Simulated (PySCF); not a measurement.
## Electronic structure of C4H6BrGeN in real space

Input

```
{"job": {"kind": "uv", "xc": "wB97X-D", "basis": "def2-SVPD", "nstates": 8, "ntriplets": 3}, "charge": 0, "multiplicity": 1}
C     -0.979609    -1.198700     0.145634
C     -0.552137     0.214681    -0.059648
C     -1.302212     1.283538     0.157704
Br    -3.102427     1.238277     0.770096
Ge     1.288538     0.472239    -0.698897
C      2.458337    -0.382967     0.554961
N      3.138993    -0.907685     1.310839
H     -2.009508    -1.264646     0.491068
H     -0.327328    -1.676095     0.879896
H     -0.883584    -1.754887    -0.789069
H     -0.956907     2.293773    -0.002061
H      1.687509     1.915376    -0.776600
H      1.535947    -0.232418    -2.001652
```

Run with:

```sh
OMP_NUM_THREADS=1 python probes_run.py task.json out
```

Geometry: GFN2-xTB.

These are results of wB97X-D/def2-SVPD, SCF density, gas phase (PySCF 2.14.0), not measurements.

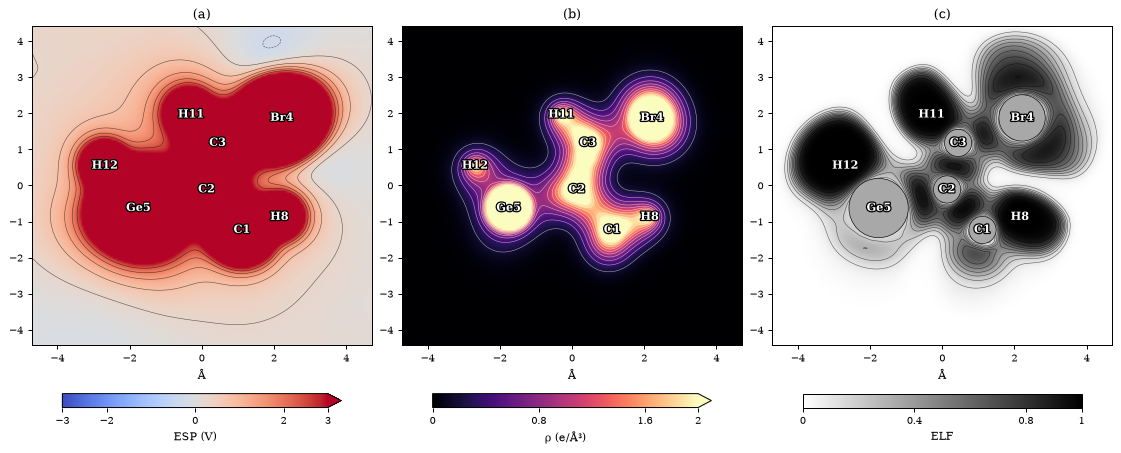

Figure 1. (a) molecular electrostatic potential; (b) electron density; (c) electron localisation function on the plane of atoms C3, C2 and Ge5. Grey discs cover the atomic cores in the ELF map.

Interpret the plot.

Answer. The plane passes through C, Br, Ge and H nuclei. C–C (1.32 Å): the density is about 2.3 e/Å³ at the midpoint; the ELF peaks at about 0.90 between the atoms (a short, multiple covalent bond). C–Br (1.90 Å): ρ is about 1.1 e/Å³ halfway; the ELF peaks at about 0.90 between the atoms: a shared electron pair. C–H (1.08 Å): ρ is about 2 e/Å³ halfway; the ELF climbs to about 1 towards the hydrogen, as it does in any bond to H (an ordinary covalent bond to hydrogen). C–C (1.49 Å): ρ at the midpoint is about 1.7 e/Å³; the ELF peaks at about 0.95 between the atoms (a shared electron pair). C–Ge (1.97 Å): the density is about 0.88 e/Å³ at the midpoint; the ELF peaks at about 0.95 in the valence shell of C, 0.7 Å from its nucleus, and is about 0.70 at the midpoint. The ELF also peaks beside Br4, away from the bonds: lone-pair regions. The potential has no marked negative region in this plane.

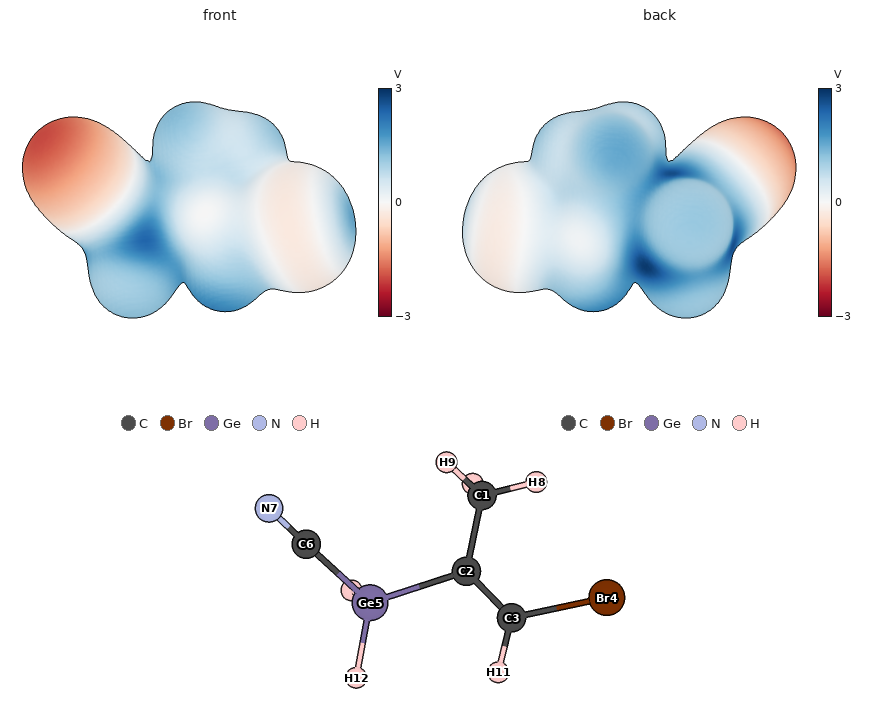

Figure 2. The molecular electrostatic potential painted on the density surface at 0.004 e/bohr³, seen from the front and from behind; the colour scale runs from red (negative) to blue (positive). The bare structure is drawn below in the same view.

Describe the electrostatic potential map.

Answer. The most negative region (about −1.9 V) lies over N7, the most positive (about +2.6 V) over Ge5. Br4 shows a σ-hole: about +1.5 V at the tip opposite its bond, against about −0.1 V on its flanks. N7 is a likely acceptor of a hydrogen bond.

What dipole moment does the calculation give?

Answer. Its dipole moment is 3.33 D.

The TDDFT wB97X-D/def2-SVPD run behind this (13 atoms in its input) took 99 s on one thread of Arm Neoverse V2, with a peak memory of 0.99 GiB. The host was shared with other jobs, which can slow a run.
